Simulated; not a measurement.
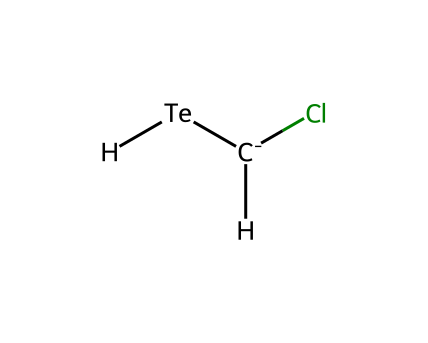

Source: calculation with the program.

2D structure. The species has charge −1 and is a spin singlet.

### Write the SMILES.

Cl[CH-][TeH]

### What is the molecular formula?

CH2ClTe, charge -1.

### An optimisation with PBE0-D4/def2-TZVPD gave a structure of which point group?

C1.

The PBE0-D4/def2-TZVPD relaxation behind this (5 atoms in its input) needed 35 s of wall time on 2 threads of Arm Neoverse V2. The host was shared, and the program was a development build.
